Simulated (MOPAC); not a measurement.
# C3H3F2: frequency calculation (part 1 of 2)

- system: C3H3F2, multiplicity 2
- method: PM6-D3H4, ROHF, dispersion D3H4, COSMO solvent methanol (MOPAC 23.2.5)

The geometry was optimised with PM6-D3H4.

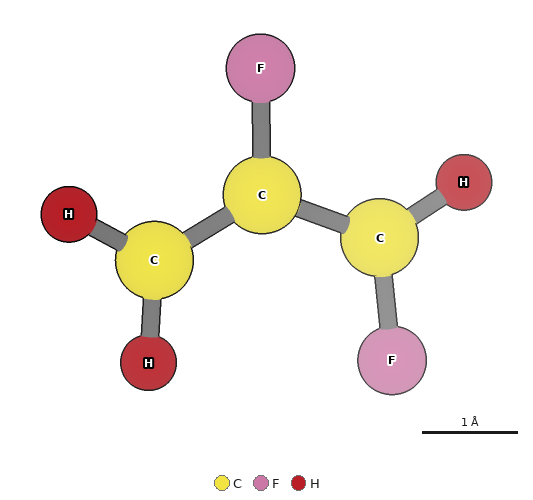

The input geometry (ball-and-stick view, seen at a tilt).

**Input (calc.mop)**
```
PM6-D3H4 EPS=32.6 CHARGE=0 ISOTOPE RHF FORCE OPEN(1,1) THERMO(298,598,100) DOUBLET AUX(PRECISION=9) THREADS=1
job C3H3F2

C 0.000000 1 0.000000 1 0.000000 1
C 1.354551 1 0.000000 1 0.000000 1
F 1.974211 1 1.199038 1 0.000000 1
C 2.255855 1 -1.072647 1 0.001220 1
F 1.758956 1 -2.300166 1 -0.000918 1
H -0.581674 1 0.921295 1 0.001593 1
H -0.569766 1 -0.928103 1 0.000200 1
H 3.336181 1 -1.035548 1 0.003831 1
```

Run on 1 thread of Arm Neoverse N1, 90 GiB of memory available, shared host.

Run as:
```bash
mopac calc.mop
```

**What the program printed**
```
MOPAC v23.2.5
PM6-D3H4 CALCULATION RESULTS

 *  PM6-D3H4   - CORRECT DISPERSION AND HYDROGEN BOND TERMS USING THE D3H4 METHOD
 *  DOUBLET    - SPIN STATE DEFINED AS A DOUBLET
 *  RHF        - RESTRICTED HARTREE-FOCK CALCULATION
 *
 *
 *
 *                 CHARGE ON SYSTEM = 0
 *
 *
 *
 *  OPEN(M,N)  - THERE ARE 1 ELECTRONS IN 1 LEVELS
 *  EPS=32.6   - USE COSMO IMPLICIT SOLVATION MODEL
 *  FORCE      - FORCE CALCULATION SPECIFIED
 *  THREADS=1  - MULTI-THREADING NOT USED
 *  AUX        - OUTPUT AUXILIARY INFORMATION
 *  ISOTOPE    - SAVE THE FORCE MATRIX FOR USE LATER
 *  THERMO     - THERMODYNAMIC QUANTITIES TO BE CALCULATED
PM6-D3H4 EPS=32.6 CHARGE=0 ISOTOPE RHF FORCE OPEN(1,1) THERMO(298,598,100) DOUBLET AUX(PRECISION=9) THREADS=1
 job C3H3F2

   ATOM   CHEMICAL          X               Y               Z
  NUMBER   SYMBOL      (ANGSTROMS)     (ANGSTROMS)     (ANGSTROMS)

     1       C          0.00000000  *   0.00000000  *   0.00000000  *
     2       C          1.35455100  *   0.00000000  *   0.00000000  *
     3       F          1.97421100  *   1.19903800  *   0.00000000  *
     4       C          2.25585500  *  -1.07264700  *   0.00122000  *
     5       F          1.75895600  *  -2.30016600  *  -0.00091800  *
     6       H         -0.58167400  *   0.92129500  *   0.00159300  *
     7       H         -0.56976600  *  -0.92810300  *   0.00020000  *
     8       H          3.33618100  *  -1.03554800  *   0.00383100  *

          CARTESIAN COORDINATES

    NO.       ATOM           X           Y           Z

     1         C          0.0000      0.0000      0.0000
     2         C          1.3546      0.0000      0.0000
     3         F          1.9742      1.1990      0.0000
     4         C          2.2559     -1.0726      0.0012
     5         F          1.7590     -2.3002     -0.0009
     6         H         -0.5817      0.9213      0.0016
     7         H         -0.5698     -0.9281      0.0002
     8         H          3.3362     -1.0355      0.0038

           Empirical Formula: C3 H3 F2  =     8 atoms

      MOLECULAR POINT GROUP   :   Cs

 DOUBLET STATE CALCULATION

      THERE ARE   14 DOUBLY FILLED LEVELS

      RHF CALCULATION, NO. OF DOUBLY OCCUPIED LEVELS = 14

                       NO. OF SINGLY OCCUPIED LEVELS =    1

          HEAT OF FORMATION =     -57.931646 KCALS/MOLE

          CARTESIAN COORDINATE DERIVATIVES

   NUMBER  ATOM         X            Y            Z

     1       C      0.099457    -0.113427    -0.121962
     2       C      0.006055     0.134679    -0.029887
     3       F     -0.007993    -0.013942    -0.015687
     4       C     -0.017202     0.046227     0.038764
     5       F      0.009678    -0.020718    -0.019832
     6       H     -0.061356    -0.018588     0.081214
     7       H     -0.021937     0.003437     0.042176
     8       H     -0.006728    -0.017654     0.025215

 DIPOLE           X         Y         Z       TOTAL
 POINT-CHG.    -0.312    -0.263     0.005     0.408
 HYBRID         0.016    -0.015     0.000     0.022
 SUM           -0.296    -0.278     0.006     0.406

          GRADIENT NORM =   0.27573

          TIME FOR SCF CALCULATION =    0.01

          TIME FOR DERIVATIVES     =    0.03

          MOLECULAR WEIGHT =   77.05

          ROTATIONAL CONSTANTS IN CM(-1)

          A =    0.33712277   B =    0.12923261   C =    0.09342076

           PRINCIPAL MOMENTS OF INERTIA IN UNITS OF 10**(-40)*GRAM-CM**2

          A =       83.0343   B =      216.6075   C =      299.6416

          ORIENTATION OF MOLECULE IN FORCE CALCULATION

    NO.       ATOM         X         Y         Z

     1          C      -1.5118    0.4523   -0.0000
     2          C      -0.1573    0.4523   -0.0000
     3          F       0.4624    1.6514   -0.0000
     4          C       0.7440   -0.6203    0.0012
     5          F       0.2471   -1.8478   -0.0010
     6          H      -2.0935    1.3736    0.0016
     7          H      -2.0816   -0.4758    0.0002
     8          H       1.8244   -0.5832    0.0038

    FIRST DERIVATIVES WILL BE USED IN THE CALCULATION OF SECOND DERIVATIVES

          ESTIMATED TIME TO COMPLETE CALCULATION =        1.88 SECONDS

    FOR POINT-GROUP Cs   THERE ARE   2 UNIQUE SYMMETRY FUNCTIONS.

 STEP:   1 TIME =     0.04 SECS, INTEGRAL =      0.04 TIME LEFT: 172799.92
 STEP:   2 TIME =     0.04 SECS, INTEGRAL =      0.07 TIME LEFT: 172799.89
 STEP:   3 TIME =     0.04 SECS, INTEGRAL =      0.12 TIME LEFT: 172799.84
 STEP:   4 TIME =     0.04 SECS, INTEGRAL =      0.16 TIME LEFT: 172799.80
 STEP:   5 TIME =     0.04 SECS, INTEGRAL =      0.20 TIME LEFT: 172799.76
 STEP:   6 TIME =     0.04 SECS, INTEGRAL =      0.24 TIME LEFT: 172799.72
 STEP:   7 TIME =     0.04 SECS, INTEGRAL =      0.28 TIME LEFT: 172799.68
 STEP:   8 TIME =     0.04 SECS, INTEGRAL =      0.31 TIME LEFT: 172799.65
 STEP:   9 TIME =     0.04 SECS, INTEGRAL =      0.35 TIME LEFT: 172799.61
 STEP:  10 TIME =     0.04 SECS, INTEGRAL =      0.39 TIME LEFT: 172799.57
 STEP:  11 TIME =     0.04 SECS, INTEGRAL =      0.43 TIME LEFT: 172799.54
 STEP:  12 TIME =     0.04 SECS, INTEGRAL =      0.46 TIME LEFT: 172799.50
 STEP:  13 TIME =     0.05 SECS, INTEGRAL =      0.51 TIME LEFT: 172799.45
 STEP:  14 TIME =     0.04 SECS, INTEGRAL =      0.55 TIME LEFT: 172799.41
 STEP:  15 TIME =     0.04 SECS, INTEGRAL =      0.59 TIME LEFT: 172799.37
 STEP:  16 TIME =     0.04 SECS, INTEGRAL =      0.62 TIME LEFT: 172799.34
 STEP:  17 TIME =     0.04 SECS, INTEGRAL =      0.66 TIME LEFT: 172799.30
 STEP:  18 TIME =     0.04 SECS, INTEGRAL =      0.70 TIME LEFT: 172799.26
 STEP:  19 TIME =     0.04 SECS, INTEGRAL =      0.73 TIME LEFT: 172799.23
 STEP:  20 TIME =     0.04 SECS, INTEGRAL =      0.77 TIME LEFT: 172799.19
 STEP:  21 TIME =     0.04 SECS, INTEGRAL =      0.81 TIME LEFT: 172799.15
 STEP:  22 TIME =     0.04 SECS, INTEGRAL =      0.84 TIME LEFT: 172799.12
 STEP:  23 TIME =     0.04 SECS, INTEGRAL =      0.88 TIME LEFT: 172799.08
 STEP:  24 TIME =     0.04 SECS, INTEGRAL =      0.91 TIME LEFT: 172799.05

(To convert to Hartree/Bohr^2, multiply by (10^(-21) x N x a0^2)/(4.184 x 627.51) =  0.0642)

           FORCE MATRIX IN MILLIDYNES/ANGSTROM

                  C  1       C  2       F  3       C  4       F  5       H  6
 ------------------------------------------------------------------------------
     C    1  12.506682
     C    2   5.526830  13.246924
     F    3   1.079581   5.651686   7.226402
     C    4   2.736527   3.413504   1.017915  12.561423
     F    5   0.171905   1.116342   0.122490   6.516500   7.854824
     H    6   3.536517   0.727820   0.061264   0.098598   0.025783   4.291409
     H    7   3.520551   0.713557   0.132396   0.049182   0.051201   0.545956
     H    8   0.067786   0.574746   0.037936   3.460489   0.722356   0.019570

                  H  7       H  8
 ------------------------------
     H    7   4.288971
     H    8   0.015742   4.191242

          HEAT OF FORMATION =     -57.931646 KCALS/MOLE

          ZERO POINT ENERGY      30.093 KCAL/MOL

           NORMAL COORDINATE ANALYSIS (Total motion = 1 Angstrom)

   Root No.       1         2         3         4         5         6         7         8

                 1 A"      1 A'      2 A'      2 A"      3 A'      3 A"      4 A"      4 A'

                 179.4     257.7     423.1     465.7     512.1     566.0     740.6     960.0

           1   -0.0000   -0.0682   -0.0739    0.0000   -0.0024   -0.0000    0.0000    0.0292
           2   -0.0000    0.1290   -0.0801    0.0000    0.0361   -0.0000    0.0000    0.0930
           3    0.0416    0.0001    0.0000   -0.0351   -0.0001    0.0178   -0.0039    0.0000
           4   -0.0000   -0.0711   -0.0721   -0.0000    0.0001    0.0000   -0.0000    0.0016
           5   -0.0000   -0.0111    0.0261   -0.0000   -0.0953    0.0000   -0.0000    0.0232
           6    0.0400   -0.0000   -0.0000    0.1321   -0.0000   -0.0975    0.0710    0.0000
           7    0.0000    0.0174    0.1150    0.0000   -0.0493   -0.0000    0.0000   -0.0336
           8    0.0000   -0.0494   -0.0767    0.0000   -0.0923   -0.0000    0.0000   -0.0504
           9   -0.0784   -0.0000   -0.0000   -0.0172    0.0000    0.0379   -0.0078   -0.0000
          10   -0.0000   -0.0480   -0.0290    0.0000    0.1147    0.0000    0.0000    0.0182
          11   -0.0000    0.0045    0.0726    0.0000    0.0224    0.0000    0.0000   -0.0126
          12    0.1644   -0.0001   -0.0000   -0.0180    0.0001   -0.0041   -0.1411    0.0000
          13    0.0000    0.1102    0.0049    0.0000   -0.0274   -0.0000   -0.0000   -0.0011
          14    0.0000   -0.0538    0.0752    0.0000    0.0998   -0.0000   -0.0000    0.0025
          15   -0.1025   -0.0000    0.0000   -0.0094    0.0000    0.0028    0.0197    0.0000
          16    0.0000    0.0326   -0.1838    0.0001    0.1603    0.0001    0.0000   -0.3242
          17    0.0000    0.1946   -0.1561    0.0001    0.1476    0.0001    0.0000   -0.1645
          18   -0.0474    0.0002    0.0000   -0.3703   -0.0000   -0.3044   -0.0501   -0.0001
          19   -0.0000   -0.1606    0.0391   -0.0000   -0.1626   -0.0001   -0.0000    0.3787
          20   -0.0000    0.1868   -0.1554   -0.0000    0.1433   -0.0001   -0.0000   -0.1566
          21    0.1360    0.0001    0.0001    0.1738   -0.0001    0.4566    0.0264    0.0000
          22   -0.0001   -0.0449   -0.0291    0.0001    0.1087   -0.0000   -0.0002    0.0163
          23   -0.0001    0.1062    0.1176    0.0000    0.0083   -0.0000   -0.0001   -0.0124
          24    0.3898   -0.0001   -0.0001   -0.2440    0.0001    0.0789    0.6800    0.0000

   Root No.       9        10        11        12        13        14        15        16

                 5 A"      5 A'      6 A'      7 A'      8 A'      9 A'     10 A'     11 A'

                1009.9    1028.0    1195.7    1264.2    1312.3    1387.1    1541.4    2691.8

           1    0.0000   -0.1012    0.0215    0.0974   -0.0793   -0.0271    0.1733    0.0004
           2    0.0000    0.0239    0.0040   -0.0472   -0.0002    0.0011    0.0138   -0.0588
           3   -0.1014   -0.0001   -0.0000   -0.0001   -0.0001   -0.0000    0.0000   -0.0000
           4   -0.0000   -0.0697   -0.0164   -0.1265    0.1129   -0.0523   -0.1652   -0.0002
           5   -0.0000   -0.0135   -0.0277    0.2194    0.0278   -0.0148   -0.1330   -0.0047
           6    0.0281   -0.0000   -0.0000    0.0000    0.0000   -0.0000   -0.0001    0.0000
           7    0.0000    0.0397    0.0085   -0.0278   -0.0167    0.0066    0.0214    0.0006
           8    0.0000    0.0669    0.0155   -0.0671   -0.0477    0.0131    0.0388    0.0005
           9   -0.0000    0.0000    0.0001    0.0000    0.0001    0.0000    0.0000    0.0000
          10    0.0000    0.1546    0.0381    0.0839    0.0609    0.0085   -0.0165    0.0013
          11   -0.0000   -0.0429   -0.0097   -0.0196    0.2782   -0.0073    0.1229    0.0005
          12    0.0037    0.0001    0.0000    0.0000    0.0001    0.0000    0.0000   -0.0000
          13   -0.0000   -0.0200   -0.0386   -0.0126   -0.0545    0.0002   -0.0103   -0.0000
          14   -0.0000   -0.0339   -0.0349   -0.0376   -0.1423    0.0029   -0.0285    0.0001
          15   -0.0003    0.0000   -0.0001   -0.0000   -0.0001    0.0000   -0.0000   -0.0000
          16   -0.0001   -0.2406    0.0063    0.1886    0.0805    0.3448   -0.0796   -0.2670
          17   -0.0001   -0.0658   -0.0067    0.0641    0.0854    0.2249   -0.1373    0.3665
          18    0.4369   -0.0002   -0.0000   -0.0000    0.0000    0.0001   -0.0000    0.0000
          19   -0.0001   -0.0805    0.0407   -0.1383    0.0633    0.3659   -0.0014    0.2628
          20   -0.0001   -0.0060   -0.0147    0.1144   -0.0655   -0.2325    0.0766    0.3731
          21    0.4132   -0.0001   -0.0001   -0.0001   -0.0001    0.0000    0.0000    0.0001
          22    0.0000    0.1439    0.0066    0.0564    0.0705    0.0059   -0.0278   -0.0244
          23    0.0000   -0.1628    0.7844   -0.0244   -0.0821   -0.0443   -0.1779   -0.0006
          24   -0.0164    0.0001    0.0002    0.0001    0.0001    0.0000   -0.0000   -0.0000

   Root No.      17        18

                12 A'     13 A'

                2712.2    2803.1

           1   -0.0012    0.0354
           2   -0.0032   -0.0002
           3   -0.0001    0.0000
           4   -0.0062    0.0045
           5    0.0010   -0.0001
           6   -0.0000    0.0000
           7   -0.0001   -0.0004
           8    0.0003   -0.0006
           9    0.0000    0.0000
          10   -0.0623   -0.0059
          11   -0.0014    0.0006
          12    0.0000   -0.0000
          13   -0.0019   -0.0000
          14   -0.0011    0.0001
          15    0.0000   -0.0000
          16    0.0180   -0.2319
          17   -0.0318    0.3862
          18   -0.0001    0.0000
          19    0.0401   -0.2231
          20    0.0656   -0.3850
          21   -0.0001   -0.0001
          22    0.8116    0.0580
          23    0.0244    0.0025
          24    0.0003    0.0000

           MASS-WEIGHTED COORDINATE ANALYSIS (NORMAL COORDINATES)

   Root No.       1         2         3         4         5         6         7         8

                 1 A"      1 A'      2 A'      2 A"      3 A'      3 A"      4 A"      4 A'

                 179.4     257.7     423.1     465.7     512.1     566.0     740.6     960.0

           1   -0.0000   -0.2645   -0.2768    0.0000   -0.0093   -0.0000    0.0000    0.1435
           2   -0.0000    0.5005   -0.2998    0.0000    0.1391   -0.0000    0.0000    0.4563
           3    0.1559    0.0003    0.0001   -0.1786   -0.0003    0.0914   -0.0152    0.0001
           4   -0.0000   -0.2759   -0.2700   -0.0002    0.0003    0.0001   -0.0001    0.0077
           5   -0.0000   -0.0431    0.0975   -0.0001   -0.3674    0.0001   -0.0001    0.1137
           6    0.1500   -0.0000   -0.0000    0.6720   -0.0001   -0.5007    0.2792    0.0000
           7    0.0001    0.0847    0.5416    0.0000   -0.2390   -0.0001    0.0000   -0.2073
           8    0.0001   -0.2411   -0.3610    0.0000   -0.4479   -0.0000    0.0000   -0.3107
           9   -0.3694   -0.0000   -0.0000   -0.1099    0.0001    0.2448   -0.0384   -0.0001
          10   -0.0002   -0.1864   -0.1086    0.0000    0.4424    0.0000    0.0001    0.0892
          11   -0.0001    0.0175    0.2717    0.0000    0.0862    0.0000    0.0001   -0.0617
          12    0.6161   -0.0002   -0.0001   -0.0916    0.0003   -0.0212   -0.5545    0.0000
          13    0.0001    0.5379    0.0229    0.0000   -0.1330   -0.0000   -0.0000   -0.0070
          14    0.0001   -0.2627    0.3542    0.0000    0.4840   -0.0000   -0.0000    0.0156
          15   -0.4833   -0.0001    0.0000   -0.0602    0.0000    0.0184    0.0973    0.0000
          16    0.0000    0.0367   -0.1993    0.0001    0.1791    0.0001    0.0000   -0.4607
          17    0.0000    0.2187   -0.1693    0.0001    0.1649    0.0001    0.0000   -0.2337
          18   -0.0515    0.0002    0.0000   -0.5455   -0.0000   -0.4529   -0.0571   -0.0002
          19   -0.0000   -0.1806    0.0424   -0.0001   -0.1817   -0.0002   -0.0000    0.5380
          20   -0.0000    0.2100   -0.1685   -0.0001    0.1601   -0.0001   -0.0000   -0.2225
          21    0.1476    0.0001    0.0001    0.2561   -0.0001    0.6792    0.0300    0.0001
          22   -0.0001   -0.0504   -0.0315    0.0001    0.1214   -0.0000   -0.0002    0.0232
          23   -0.0001    0.1194    0.1275    0.0001    0.0092   -0.0000   -0.0002   -0.0176
          24    0.4232   -0.0001   -0.0001   -0.3595    0.0001    0.1173    0.7741    0.0000

   Root No.       9        10        11        12        13        14        15        16

                 5 A"      5 A'      6 A'      7 A'      8 A'      9 A'     10 A'     11 A'

                1009.9    1028.0    1195.7    1264.2    1312.3    1387.1    1541.4    2691.8
```

Cost: the MOPAC run behind this (8 atoms in its input) needed 1 s of wall time on one thread of Arm Neoverse N1. The machine was shared with other jobs, which can slow a run.
